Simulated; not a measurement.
# States layer by layer in Zr₂CCl₂ MXene bilayer

The density of states of Zr₂CCl₂ MXene bilayer, projected onto the atoms of each layer (PBEsol-D3(BJ), 18 × 18 k-points in the plane). Symbols along the top name the layers, the dashed line is the Fermi level. The brightest or darkest 1 % of values share one colour.

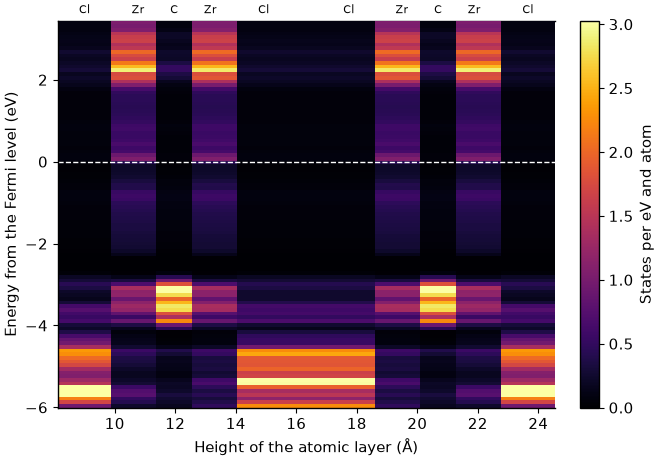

Within 1 eV of the Fermi level the Zr layers at 10.8, 13.2, 19.5 and 21.9 Å have the most states, 0.52 per eV and atom, and several layers, among them the Cl one at 17.7 Å, the fewest, 0.06. Only some of the empty bands were computed, so the map stops below the last of them and may lack states near its top. Whether such a sheet can be made isn't tested here.

Measured cost: 43 s on 4 threads of Intel Xeon Platinum 8375C at 2.90GHz (Ice Lake), shared host (SCF, bands and DOS, PBEsol-D3(BJ), Zr2CCl2, 10 atoms, k-mesh 18×18×1, cutoff 420 eV).
